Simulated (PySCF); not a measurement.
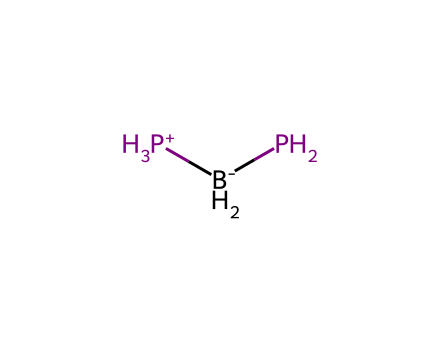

The picture comes from a calculation with PySCF.

2D structure.

### Give its SMILES.

P[BH2-][PH3+]

### Give the formula, hydrogens included.

BH7P2.

### An optimisation with PBE0-D3(BJ)/def2-SVP gave a structure of which point group?

C1.

The PBE0-D3(BJ)/def2-SVP geometry optimisation behind this (10 atoms in its input) took 11 s on one thread (processor not recorded).
